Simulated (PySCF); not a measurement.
**C2H7GeNSi: core binding energies at several levels of theory**

How much do the core binding energies of C2H7GeNSi (`N#C[C@H]([SiH3])[GeH3]`) depend on the level of theory, and what does each level cost?

Computed with PySCF 2.14.0, with density-fitted response routines of our own, on a single molecule in the gas phase. Atoms count from 0, in the outputs and in this text.

### 1 The molecule as given

12 atoms, charge 0, multiplicity 1; geometry from: GFN2-xTB. The atoms were then displaced at random by about 0.01 Å, so the start is not that level's minimum.

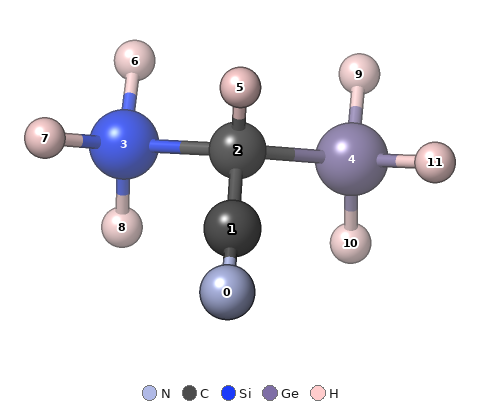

The starting geometry (nitrogen light blue, carbon dark grey, silicon blue, germanium purple, hydrogen pink), atoms numbered.

### 2 Relaxing the molecule at PBE0-D3(BJ)/def2-SVP

Job settings and geometry (Å):

```
{"job": {"xc": "PBE0", "basis": "def2-SVP", "d3": "d3bj", "grid": 1, "shake": 0.01, "kind": "geom"}, "charge": 0, "multiplicity": 1}
N      0.045480     2.767260    -0.466380
C      0.023280     1.732760    -0.026270
C      0.013680     0.410680     0.483900
Si     1.664340    -0.494490    -0.062390
Ge    -1.613320    -0.512860    -0.148340
H      0.004740     0.470380     1.582000
H      1.579480    -1.837710     0.532810
H      2.791060     0.259770     0.450410
H      1.652760    -0.561830    -1.499240
H     -1.655890    -1.892250     0.443700
H     -1.639490    -0.603650    -1.619170
H     -2.826450     0.233660     0.319950
```

On the command line:

```sh
> OMP_NUM_THREADS=1 python probes_run.py task.json out
```

The driver reads the jobs from task.json and runs them one after another.

The program printed:

```text
step   0  E = -2500.64239941  max force = 0.091377
step   1  E = -2500.65134507  max force = 0.007743
step   2  E = -2500.65191389  max force = 0.002140
step   3  E = -2500.65195528  max force = 0.000577
step   4  E = -2500.65196079  max force = 0.000347
optimisation converged
```

Run time: 31 s. Hardware: 1 thread of Arm Neoverse V2, shared host; peak memory 0.49 GiB.

The steps of the relaxation:

| step | energy from step 0 (eV) | largest force component (eV/Å) |
| --- | --- | --- |
| 0 | 0.0000 | 4.6988 |
| 1 | -0.2434 | 0.3982 |
| 2 | -0.2589 | 0.1100 |
| 3 | -0.2600 | 0.0297 |
| 4 | -0.2602 | 0.0178 |

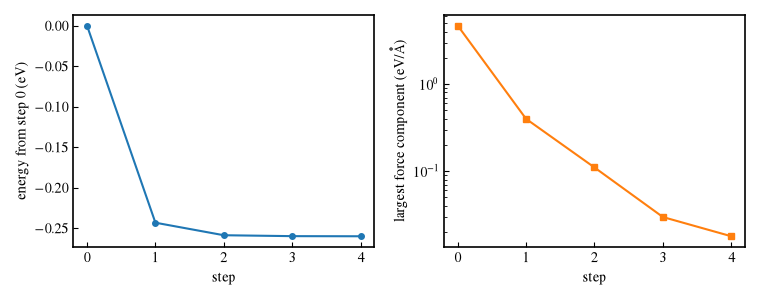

Energy and force, step by step.

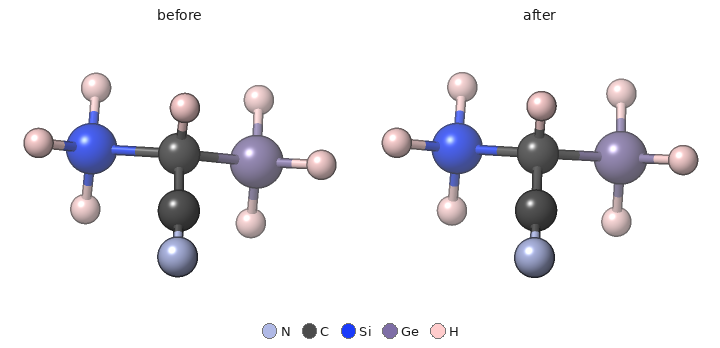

Before and after, at one scale.

Distances of close pairs at the start and the end, largest changes first:

| bond | before (Å) | after (Å) | change (Å) |
| --- | --- | --- | --- |
| Ge4–H10 | 1.474 | 1.535 | +0.061 |
| C2–Si3 | 1.960 | 1.907 | -0.053 |
| Si3–H8 | 1.438 | 1.491 | +0.052 |
| Si3–H7 | 1.450 | 1.491 | +0.041 |
| Ge4–H9 | 1.502 | 1.537 | +0.036 |
| N0–C1 | 1.124 | 1.160 | +0.036 |
| Ge4–H11 | 1.499 | 1.535 | +0.035 |
| C1–C2 | 1.417 | 1.443 | +0.025 |

The final coordinates are the input of the step that follows.

| at the end point | value |
| --- | --- |
| point group (found at 0.08 Å tolerance) | C1 |
| rotational constants (GHz, main isotopes) | 2.814, 1.723, 1.134 |
| dipole moment (D) | 3.83 |

### 3 X-ray photoelectron lines: SCAN, X2C

Job settings and geometry (Å):

```
{"job": {"kind": "xps"}, "charge": 0, "multiplicity": 1}
N      0.154292     2.579054    -0.411840
C      0.122643     1.505838     0.027507
C      0.081411     0.152824     0.526160
Si     1.587207    -0.849758    -0.076680
Ge    -1.636735    -0.711836     0.017645
H      0.113064     0.173051     1.629334
H      1.489122    -2.216316     0.516906
H      2.849415    -0.192351     0.367021
H      1.549529    -0.941728    -1.564015
H     -1.648438    -2.115724     0.644435
H     -1.698421    -0.805716    -1.512969
H     -2.793503     0.137648     0.561498
```

With the program's defaults for keys left out, this is: delta-SCF UKS SCAN, pcX-2 on the ionised atom, pcseg-1 elsewhere, spin-free X2C.

The program printed:

```text
ground state, core basis on atom 0 (N), 153 functions
  cycle   1  E = -2519.07625996  |g| = 4.62e-01
  cycle   2  E = -2518.87039179  |g| = 1.03e+00
  cycle   3  E = -2519.11579393  |g| = 2.47e-01
  cycle   4  E = -2519.12969101  |g| = 4.93e-02
  cycle   5  E = -2519.13035126  |g| = 1.51e-02
  cycle   6  E = -2519.13040838  |g| = 5.56e-03
  cycle   7  E = -2519.13040903  |g| = 1.64e-03
  cycle   8  E = -2519.13041441  |g| = 2.83e-04
  E(ground) = -2519.29733073 Eh
hole in N 1s of atom 0
  cycle   1  E = -2503.54763956  |g| = 1.84e+00
  cycle   2  E = -2501.75811059  |g| = 2.47e+00
  cycle   3  E = -2504.01854868  |g| = 6.61e-01
  cycle   4  E = -2504.14937282  |g| = 4.32e-01
  cycle   5  E = -2504.25718066  |g| = 1.11e-01
  cycle   6  E = -2504.26276658  |g| = 2.64e-02
  cycle   7  E = -2504.26314904  |g| = 1.21e-02
  cycle   8  E = -2504.26324524  |g| = 8.63e-03
  cycle   9  E = -2504.26329931  |g| = 3.62e-03
  cycle  10  E = -2504.26332168  |g| = 1.39e-03
  cycle  11  E = -2504.26332573  |g| = 5.01e-04
  cycle  12  E = -2504.26332654  |g| = 1.53e-04
  E(ion) = -2504.43004219 Eh   <S^2> = 0.8043   hole on atom = 1.000   binding energy = 404.560 eV
ground state, core basis on atom 1 (C), 153 functions
  cycle   1  E = -2519.12030433  |g| = 5.80e-02
  cycle   2  E = -2519.11995071  |g| = 4.36e-02
  cycle   3  E = -2519.11948546  |g| = 6.29e-02
  cycle   4  E = -2519.12036094  |g| = 8.34e-03
  cycle   5  E = -2519.12038023  |g| = 4.66e-04
  E(ground) = -2519.29092235 Eh
hole in C 1s of atom 1
  cycle   1  E = -2507.83444782  |g| = 1.51e+00
  cycle   2  E = -2503.91179310  |g| = 2.67e+00
  cycle   3  E = -2507.80356600  |g| = 9.11e-01
  cycle   4  E = -2507.95683474  |g| = 9.97e-01
  cycle   5  E = -2508.37306489  |g| = 1.63e-01
  cycle   6  E = -2508.38073044  |g| = 1.13e-01
  cycle   7  E = -2508.38750833  |g| = 2.32e-02
  cycle   8  E = -2508.38788775  |g| = 8.67e-03
  cycle   9  E = -2508.38800717  |g| = 4.93e-03
  cycle  10  E = -2508.38808955  |g| = 2.55e-03
  cycle  11  E = -2508.38811094  |g| = 1.28e-03
  cycle  12  E = -2508.38811435  |g| = 4.05e-04
  E(ion) = -2508.55646422 Eh   <S^2> = 0.8150   hole on atom = 1.000   binding energy = 292.099 eV
ground state, core basis on atom 2 (C), 153 functions
  cycle   1  E = -2519.11821061  |g| = 6.09e-02
  cycle   2  E = -2519.11743220  |g| = 6.34e-02
  cycle   3  E = -2519.11749377  |g| = 6.11e-02
  cycle   4  E = -2519.11833182  |g| = 9.50e-03
  cycle   5  E = -2519.11835421  |g| = 9.40e-04
  cycle   6  E = -2519.11835424  |g| = 1.92e-04
  E(ground) = -2519.28669189 Eh
hole in C 1s of atom 2
  cycle   1  E = -2507.81770184  |g| = 1.52e+00
  cycle   2  E = -2506.26502040  |g| = 2.33e+00
  cycle   3  E = -2508.02229635  |g| = 9.09e-01
  cycle   4  E = -2508.22984345  |g| = 6.19e-01
  cycle   5  E = -2508.40484238  |g| = 1.04e-01
  cycle   6  E = -2508.40920000  |g| = 2.16e-02
  cycle   7  E = -2508.40945152  |g| = 7.23e-03
  cycle   8  E = -2508.40948961  |g| = 2.40e-03
  cycle   9  E = -2508.40950099  |g| = 1.43e-03
  cycle  10  E = -2508.40950807  |g| = 6.94e-04
  cycle  11  E = -2508.40951054  |g| = 3.64e-04
  E(ion) = -2508.57645641 Eh   <S^2> = 0.7704   hole on atom = 1.000   binding energy = 291.440 eV
ground state, core basis on atom 3 (Si), 164 functions
  cycle   1  E = -2519.20993213  |g| = 2.87e-01
  cycle   2  E = -2519.20999813  |g| = 3.63e-02
  cycle   3  E = -2519.20990435  |g| = 3.26e-02
  cycle   4  E = -2519.20996517  |g| = 2.51e-02
  cycle   5  E = -2519.21010734  |g| = 2.65e-03
  cycle   6  E = -2519.21011289  |g| = 3.61e-04
  E(ground) = -2519.33651645 Eh
hole in Si 1s of atom 3
  cycle   1  E = -2450.26201723  |g| = 4.35e+00
  cycle   2  E = -2450.24956323  |g| = 2.17e+00
  cycle   3  E = -2450.66823049  |g| = 1.07e+00
  cycle   4  E = -2451.01672304  |g| = 7.86e-01
  cycle   5  E = -2451.27495695  |g| = 3.09e-01
  cycle   6  E = -2451.32237861  |g| = 4.33e-02
  cycle   7  E = -2451.32331561  |g| = 2.03e-02
  cycle   8  E = -2451.32355647  |g| = 7.23e-03
  cycle   9  E = -2451.32358619  |g| = 2.26e-03
  cycle  10  E = -2451.32358824  |g| = 5.22e-04
  cycle  11  E = -2451.32358766  |g| = 1.84e-04
  E(ion) = -2451.45768455 Eh   <S^2> = 0.7525   hole on atom = 1.000   binding energy = 1847.077 eV
hole in Si 2p of atom 3
  cycle   1  E = -2514.92042517  |g| = 1.23e+00
  cycle   2  E = -2514.72125148  |g| = 1.14e+00
  cycle   3  E = -2515.11199630  |g| = 5.14e-01
  cycle   4  E = -2515.20465459  |g| = 3.02e-01
  cycle   5  E = -2515.24321172  |g| = 8.15e-02
  cycle   6  E = -2515.24679937  |g| = 1.71e-02
  cycle   7  E = -2515.24696065  |g| = 6.97e-03
  cycle   8  E = -2515.24699172  |g| = 2.16e-03
  cycle   9  E = -2515.24699388  |g| = 5.03e-04
  cycle  10  E = -2515.24699422  |g| = 2.55e-04
  E(ion) = -2515.38471485 Eh   <S^2> = 0.7526   hole on atom = 1.002   binding energy = 107.534 eV
  2p3/2 = 107.313 eV   2p1/2 = 107.936 eV
```

Run time: 27 s. Hardware: 1 thread of Arm Neoverse V2, shared host; peak memory 0.55 GiB.

Binding energies by hole, beside the orbital energy of the ground state; the difference holds orbital relaxation and, for a density functional, its self-interaction error:

| hole | stands for | environment | ΔSCF (eV; 2p as the shell's mean) | −ε (eV) | ⟨S²⟩ |
| --- | --- | --- | --- | --- | --- |
| N1s on N0 | N0 | nitrile nitrogen | 404.56 | 385.8 | 0.804 |
| C1s on C1 | C1 | nitrile carbon | 292.10 | 274.7 | 0.815 |
| C1s on C2 | C2 | sp3 CH bonded to Ge and Si, α to a nitrile | 291.44 | 275.2 | 0.770 |
| Si1s on Si3 | Si3 | silicon bonded to C, 3 H | 1847.08 | 1794.0 | 0.752 |
| Si2p on Si3 | Si3 | silicon bonded to C, 3 H | 107.52 | 96.8 | 0.753 |

With the spin-orbit splitting: Si3 2p3/2 107.31, 2p1/2 107.94 eV. The table gives each 2p level as the mean over the whole 2p shell (two parts 2p3/2, one part 2p1/2), which differs a little from the single hole in the log.

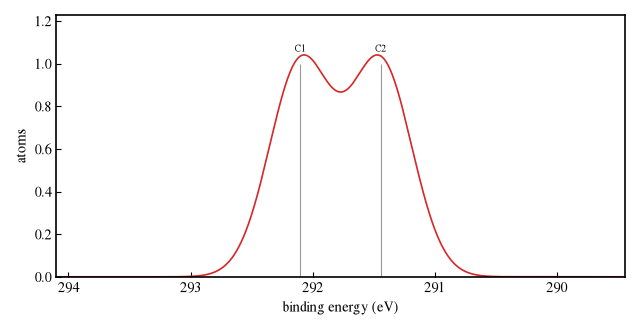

The C1s photoelectron lines, weighted by the number of atoms. Lines are broadened to a width of 0.60 eV (Gaussian).

### 4 Core-electron binding energies: B3LYP, X2C

The job, as its differences from that of step 3:

```diff
@@ -1,2 +1,2 @@
-{"job": {"kind": "xps"}, "charge": 0, "multiplicity": 1}
+{"job": {"kind": "xps", "xc": "B3LYP"}, "charge": 0, "multiplicity": 1}
 N      0.154292     2.579054    -0.411840
```

Level: delta-SCF UKS B3LYP, pcX-2 on the ionised atom, pcseg-1 elsewhere, spin-free X2C.

The program printed:

```text
ground state, core basis on atom 0 (N), 153 functions
  cycle   1  E = -2519.25440640  |g| = 4.80e-01
  cycle   2  E = -2519.03798345  |g| = 1.08e+00
  cycle   3  E = -2519.30836557  |g| = 1.32e-01
  cycle   4  E = -2519.31232439  |g| = 4.53e-02
  cycle   5  E = -2519.31285248  |g| = 9.50e-03
  cycle   6  E = -2519.31287989  |g| = 2.00e-03
  cycle   7  E = -2519.31288356  |g| = 3.84e-04
  E(ground) = -2519.31626634 Eh
hole in N 1s of atom 0
  cycle   1  E = -2503.73753822  |g| = 1.85e+00
  cycle   2  E = -2502.47733431  |g| = 2.34e+00
  cycle   3  E = -2504.26728613  |g| = 6.03e-01
  cycle   4  E = -2504.37394093  |g| = 3.51e-01
  cycle   5  E = -2504.43998561  |g| = 7.09e-02
  cycle   6  E = -2504.44252306  |g| = 1.06e-02
  cycle   7  E = -2504.44261150  |g| = 3.77e-03
  cycle   8  E = -2504.44263040  |g| = 1.71e-03
  cycle   9  E = -2504.44263717  |g| = 1.28e-03
  cycle  10  E = -2504.44263853  |g| = 5.64e-04
  cycle  11  E = -2504.44263923  |g| = 7.89e-05
  E(ion) = -2504.44599372 Eh   <S^2> = 0.7732   hole on atom = 1.000   binding energy = 404.641 eV
ground state, core basis on atom 1 (C), 153 functions
  cycle   1  E = -2519.30511498  |g| = 5.38e-02
  cycle   2  E = -2519.30370724  |g| = 8.84e-02
  cycle   3  E = -2519.30523165  |g| = 2.58e-02
  cycle   4  E = -2519.30537333  |g| = 4.66e-03
  cycle   5  E = -2519.30538040  |g| = 4.05e-04
  E(ground) = -2519.30891274 Eh
hole in C 1s of atom 1
  cycle   1  E = -2508.02092094  |g| = 1.51e+00
  cycle   2  E = -2507.03832369  |g| = 2.02e+00
  cycle   3  E = -2508.36406864  |g| = 7.11e-01
  cycle   4  E = -2508.47924261  |g| = 4.12e-01
  cycle   5  E = -2508.55650757  |g| = 1.09e-01
  cycle   6  E = -2508.56340564  |g| = 2.29e-02
  cycle   7  E = -2508.56372635  |g| = 7.56e-03
  cycle   8  E = -2508.56380353  |g| = 3.53e-03
  cycle   9  E = -2508.56384485  |g| = 1.95e-03
  cycle  10  E = -2508.56385888  |g| = 5.23e-04
  cycle  11  E = -2508.56385792  |g| = 1.64e-04
  E(ion) = -2508.56732358 Eh   <S^2> = 0.7792   hole on atom = 1.000   binding energy = 292.294 eV
ground state, core basis on atom 2 (C), 153 functions
  cycle   1  E = -2519.30134777  |g| = 4.29e-02
  cycle   2  E = -2519.30129002  |g| = 2.23e-02
  cycle   3  E = -2519.30133368  |g| = 1.80e-02
  cycle   4  E = -2519.30141027  |g| = 5.57e-03
  cycle   5  E = -2519.30141552  |g| = 2.81e-04
  E(ground) = -2519.30483829 Eh
hole in C 1s of atom 2
  cycle   1  E = -2508.00935844  |g| = 1.53e+00
  cycle   2  E = -2506.92243310  |g| = 2.10e+00
  cycle   3  E = -2508.37669892  |g| = 7.01e-01
  cycle   4  E = -2508.46811519  |g| = 5.32e-01
  cycle   5  E = -2508.59105589  |g| = 6.35e-02
  cycle   6  E = -2508.59275524  |g| = 1.38e-02
  cycle   7  E = -2508.59286312  |g| = 2.53e-03
  cycle   8  E = -2508.59286645  |g| = 7.47e-04
  cycle   9  E = -2508.59286711  |g| = 3.28e-04
  E(ion) = -2508.59627123 Eh   <S^2> = 0.7603   hole on atom = 1.000   binding energy = 291.395 eV
ground state, core basis on atom 3 (Si), 164 functions
  cycle   1  E = -2519.36626750  |g| = 1.65e-01
  cycle   2  E = -2519.36628844  |g| = 4.31e-02
  cycle   3  E = -2519.36622077  |g| = 3.83e-02
  cycle   4  E = -2519.36645775  |g| = 2.06e-02
  cycle   5  E = -2519.36654668  |g| = 3.95e-03
  cycle   6  E = -2519.36655001  |g| = 3.54e-04
  E(ground) = -2519.36992845 Eh
hole in Si 1s of atom 3
  cycle   1  E = -2450.45614795  |g| = 4.39e+00
  cycle   2  E = -2450.74986175  |g| = 2.02e+00
  cycle   3  E = -2451.25156108  |g| = 7.46e-01
  cycle   4  E = -2451.37314521  |g| = 5.91e-01
  cycle   5  E = -2451.51981226  |g| = 1.87e-01
  cycle   6  E = -2451.53686844  |g| = 2.25e-02
  cycle   7  E = -2451.53709994  |g| = 1.14e-02
  cycle   8  E = -2451.53717184  |g| = 2.19e-03
  cycle   9  E = -2451.53717592  |g| = 4.33e-04
  E(ion) = -2451.54054824 Eh   <S^2> = 0.7519   hole on atom = 1.000   binding energy = 1845.731 eV
hole in Si 2p of atom 3
  cycle   1  E = -2515.08437307  |g| = 1.23e+00
  cycle   2  E = -2515.06468115  |g| = 1.00e+00
  cycle   3  E = -2515.36392151  |g| = 3.28e-01
  cycle   4  E = -2515.39513405  |g| = 2.16e-01
  cycle   5  E = -2515.41451544  |g| = 4.75e-02
  cycle   6  E = -2515.41571173  |g| = 9.59e-03
  cycle   7  E = -2515.41576630  |g| = 2.33e-03
  cycle   8  E = -2515.41577017  |g| = 6.67e-04
  cycle   9  E = -2515.41576972  |g| = 2.26e-04
  E(ion) = -2515.41913946 Eh   <S^2> = 0.7526   hole on atom = 1.002   binding energy = 107.506 eV
  2p3/2 = 107.285 eV   2p1/2 = 107.904 eV
```

It took 39 s on 1 thread of Arm Neoverse V2, shared host; peak memory 0.7 GiB.

Binding energies by hole, beside the orbital energy of the ground state; the difference holds orbital relaxation and, for a density functional, its self-interaction error:

| hole | stands for | environment | ΔSCF (eV; 2p as the shell's mean) | −ε (eV) | ⟨S²⟩ |
| --- | --- | --- | --- | --- | --- |
| N1s on N0 | N0 | nitrile nitrogen | 404.64 | 389.7 | 0.773 |
| C1s on C1 | C1 | nitrile carbon | 292.29 | 278.1 | 0.779 |
| C1s on C2 | C2 | sp3 CH bonded to Ge and Si, α to a nitrile | 291.39 | 278.4 | 0.760 |
| Si1s on Si3 | Si3 | silicon bonded to C, 3 H | 1845.73 | 1803.5 | 0.752 |
| Si2p on Si3 | Si3 | silicon bonded to C, 3 H | 107.49 | 99.4 | 0.753 |

With the spin-orbit splitting: Si3 2p3/2 107.29, 2p1/2 107.90 eV. The table gives each 2p level as the mean over the whole 2p shell (two parts 2p3/2, one part 2p1/2), which differs a little from the single hole in the log.

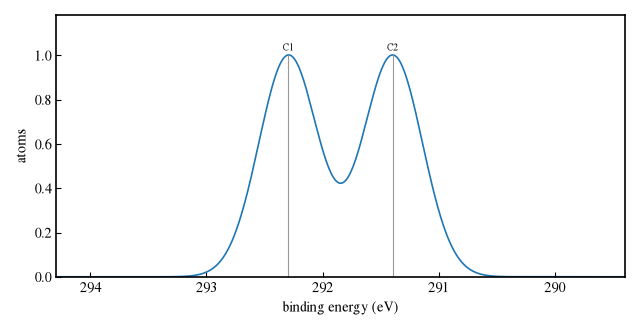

The C1s photoelectron lines, weighted by the number of atoms. Lines are broadened to a width of 0.60 eV (Gaussian).

(Continued in part 2 of 3.)
